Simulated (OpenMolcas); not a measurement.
# Single-point calculation of BBr3 (part 1 of 2)

System: BBr3.
Method: MC-PDFT (tPBE)/cc-pVDZ (OpenMolcas 26.06).

A bond length was changed on purpose from its optimised value.

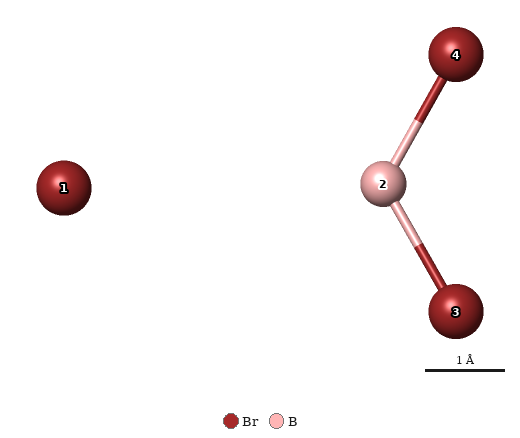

Fig. 1: The structure as given in the input (ball-and-stick view, seen at a tilt; atoms are numbered from 1 in the order of the input). Sticks are drawn by distance; a stretched bond gets none, so the picture shows separate pieces. Bond lengths as drawn: B–Br 1.90 Å.

## Results in brief

- outcome: converged
- total energy: −7745.940341 hartree
- basis functions: 95
- dipole moment: 0.22 debye
- hardware: 1 thread of Arm Neoverse V2, 24 GiB of memory available, shared host
- wall time: 7.2 s
- peak memory: 0.52 GiB

## Input
```
>>> EXPORT MOLCAS_PRINT=2

&GATEWAY
 BasLib
 $CurrDir
 Coord
 4
 bohr
 Br    -6.40742067    -3.91217905     2.40749785
 B      0.00001890     0.00000000     0.00000000
 Br     3.22015001    -0.84820357     1.32420668
 Br    -0.30770410     2.62647365    -2.41852819
 Basis
 cc-pVDZ
 Group
 NoSym

&SEWARD

&RASSCF
 FileOrb
 $CurrDir/step2.RasOrb
 Spin
 1
 Nactel
 4 0 0
 Inactive
 53
 Ras2
 4
 OrbListing
 NoCore
 OrbAppear
 Compact

&MCPDFT
 KSDFT
 T:PBE
```

Launch command:
```bash
export MOLCAS_MEM=1860
pymolcas step7.input > step7.log
```

## Output
```
--- Start Module: gateway ---

                                              &GATEWAY

                       available to each process: 1.9 GB of memory, 1 thread

 Basis Set     1 Label: BR.CC-PVDZ
 Basis set is read from library:.
 basistype.tbl is not found

 Basis Set     2 Label: B.CC-PVDZ
 Basis set is read from library:.
 basistype.tbl is not found

 Basis Set     3 Label: BR.CC-PVDZ
 Basis set is read from library:.
 basistype.tbl is not found

++    Symmetry information:
      ---------------------

                    Character Table for C1

                             E
                    a        1  x, y, xy, Rz, z, xz, Ry, yz, Rx, I
--

++    Basis set information:
      ----------------------

      Basis set label: BR.CC-PVDZ.........

      Electronic valence basis set:
      ------------------
      Associated Effective Charge  35.000000 au
      Associated Actual Charge     35.000000 au
      Nuclear Model: Point charge

      Shell  nPrim  nBasis  Cartesian Spherical Contaminant
         s      14       5        X
         p      11       4        X
         d       6       2                 X

      Basis set label: B.CC-PVDZ.........

      Electronic valence basis set:
      ------------------
      Associated Effective Charge   5.000000 au
      Associated Actual Charge      5.000000 au
      Nuclear Model: Point charge

      Shell  nPrim  nBasis  Cartesian Spherical Contaminant
         s       9       3        X
         p       4       2        X
         d       1       1                 X

      Basis set label: BR.CC-PVDZ.........

      Electronic valence basis set:
      ------------------
      Associated Effective Charge  35.000000 au
      Associated Actual Charge     35.000000 au
      Nuclear Model: Point charge

      Shell  nPrim  nBasis  Cartesian Spherical Contaminant
         s      14       5        X
         p      11       4        X
         d       6       2                 X
--

++    Molecular structure info:
      -------------------------

                    ************************************************
                    **** Cartesian Coordinates / bohr, angstrom ****
                    ************************************************

     Center  Label                x              y              z                     x              y              z
        1      BR1             -6.407421      -3.912179       2.407498             -3.390661      -2.070236       1.273993
        2      B2               0.000019       0.000000       0.000000              0.000010       0.000000       0.000000
        3      BR3              3.220150      -0.848204       1.324207              1.704030      -0.448850       0.700740
        4      BR4             -0.307704       2.626474      -2.418528             -0.162830       1.389870      -1.279830

                    ***************************************
                    *    InterNuclear Distances / bohr    *
                    ***************************************

               1 BR1           2 B2            3 BR3           4 BR4
    1 BR1      0.000000
    2 B2       7.883938        0.000000
    3 BR3     10.161279        3.583604        0.000000
    4 BR4     10.161252        3.583620        6.207028        0.000000

                    *******************************************
                    *    InterNuclear Distances / angstrom    *
                    *******************************************

               1 BR1           2 B2            3 BR3           4 BR4
    1 BR1      0.000000
    2 B2       4.172000        0.000000
    3 BR3      5.377117        1.896362        0.000000
    4 BR4      5.377103        1.896370        3.284618        0.000000
--

            Nuclear Potential Energy            558.33246977 au

--- Stop Module: gateway /rc=_RC_ALL_IS_WELL_ ---

--- Start Module: seward ---

                                              &SEWARD

                       available to each process: 1.9 GB of memory, 1 thread

               SEWARD will generate:
                  Multipole Moment integrals up to order  2
                  Kinetic Energy integrals
                  Nuclear Attraction integrals (point charge)
                  One-Electron Hamiltonian integrals
                  Velocity integrals
                  Orbital angular momentum around ( -1.1132  -0.6797   0.4183 )
                  Velocity quadrupole around ( -1.1132  -0.6797   0.4183 )
                  Two-Electron Repulsion integrals

                   Integrals are discarded if absolute value <: 1.00E-14
                   Integral cutoff threshold is set to       <: 1.00E-16

            Nuclear Potential Energy            558.33246977 au

      Basis set specifications :
      Symmetry species         a
      Basis functions           95

--- Stop Module: seward /rc=_RC_ALL_IS_WELL_ ---
--- Module seward spent 2 seconds ---

--- Start Module: rasscf ---

                                              &RASSCF

                       available to each process: 1.9 GB of memory, 1 thread

      Header of the ONEINT file:
      --------------------------

      OrdInt status: non-squared

      Cartesian coordinates in angstrom:
      -----------------------------------------------------
      No.  Label        X            Y            Z
      -----------------------------------------------------
       1   BR1       -3.39066100  -2.07023600   1.27399300
       2   B2         0.00001000   0.00000000   0.00000000
       3   BR3        1.70403000  -0.44885000   0.70074000
       4   BR4       -0.16283000   1.38987000  -1.27983000
      -----------------------------------------------------
      Nuclear repulsion energy =  558.33246977

++    Wave function specifications:
      -----------------------------

      Number of closed shell electrons         106
      Number of electrons in active shells       4
      Max number of holes in RAS1 space          0
      Max nr of electrons in RAS3 space          0
      Number of inactive orbitals               53
      Number of active orbitals                  4
      Number of secondary orbitals              38
      Spin quantum number                      0.0
      State symmetry                             1
--

++    Orbital specifications:
      -----------------------

      Symmetry species                           1
                                                 a
      Frozen orbitals                            0
      Inactive orbitals                         53
      Active orbitals                            4
      RAS1 orbitals                              0
      RAS2 orbitals                              4
      RAS3 orbitals                              0
      Secondary orbitals                        38
      Deleted orbitals                           0
      Number of basis functions                 95
--

++    CI expansion specifications:
      ----------------------------

      Number of CSFs                            20
      Number of spin combinations               21
      Number of determinants                    36
      Number of root(s) required                 1
      Root chosen for geometry opt.              1
      CI root used                               1

      highest root included in the CI            1
      max. size of the explicit Hamiltonian     20
--

++    Optimization specifications:
      ----------------------------

      RASSCF algorithm: Conventional
      Maximum number of macro iterations       200
      Maximum number of SX iterations          100
      Threshold for RASSCF energy            1.000E-08
      Threshold for max MO rotation          1.000E-01
      Threshold for max BLB element          1.000E-04
      Level shift parameter                  5.000E-01
      Make Quasi-Newton update
--

      The MO-coefficients are taken from the file:
      step2.RasOrb
      Title: RASSCF average (pseudo-natural) orbitals

      Total molecular charge    0.00

      ************************************************************************************************************************
      *                                            Wave function control section                                             *
      ************************************************************************************************************************

                                         RASSCF iterations: Energy and convergence statistics
                                         ----------------------------------------------------

          iter iter root      energy       change     param      element    value   shift minimum  type update hh:mm:ss
 Nr of preliminary CI iterations:   1
      Total energies have been shifted. Add                -7000.00 au
        1   1    4    1  -741.84259259    0.00E+00  -1.45E-05   51  56 1 -5.14E-06   0.31   0.00    SX    NO    0:00:00
        2   1    3    1  -741.84259259   -5.50E-10   1.18E-05   51  56 1 -5.46E-06   0.31   0.00    SX    NO    0:00:00
        3   1    3    1  -741.84259259   -2.88E-10   1.15E-05   51  56 1 -5.54E-06   0.31   0.00    SX    NO    0:00:00
        4   1    3    1  -741.84259259   -3.07E-10   1.13E-05   51  56 1 -5.55E-06   0.31   0.00    SX    NO    0:00:00
      Convergence after  4 iterations
        5   1    3    1  -741.84259259   -2.76E-10   1.13E-05   51  56 1 -5.53E-06   0.31   0.00    SX    NO    0:00:00

      ************************************************************************************************************************
                                                      Wave function printout:
                       occupation of active orbitals, and spin coupling of open shells (u,d: Spin up or down)
      ************************************************************************************************************************

      Note: transformation to natural orbitals
      has been made, which may change the order of the CSFs.

      printout of CI-coefficients larger than  0.05 for root  1
      energy=   -7741.842593
      conf/sym  1111     Coeff  Weight
             1  2200  -0.78091 0.60982
             6  2020   0.61703 0.38072
            14  0202   0.07132 0.00509
            20  0022  -0.05675 0.00322

      Natural orbitals and occupation numbers for root  1
      sym 1:   1.981648   1.231165   0.769060   0.018127

      ************************************************************************************************************************
      *                                                    Final results                                                     *
      ************************************************************************************************************************

++    Final optimization conditions:
      ------------------------------

      Average CI energy                           -7741.84259259
      RASSCF energy for state  1                  -7741.84259259
      Super-CI energy                                -0.00000000
      RASSCF energy change                           -0.00000000
      Max change in MO coefficients              -1.219E-05
      Max non-diagonal density matrix element     1.134E-05
      Maximum BLB matrix element                 -5.532E-06
      (orbital pair  51,  56 in symmetry   1)
      Norm of electronic gradient            8.057E-06
--

      Final state energy(ies):
      ------------------------

::    RASSCF root number  1 Total energy:  -7741.84259259

++    Molecular orbitals:
      -------------------

      Pseudonatural active orbitals and approximate occupation numbers

      MOLECULAR ORBITALS FOR SYMMETRY SPECIES 1: a
```
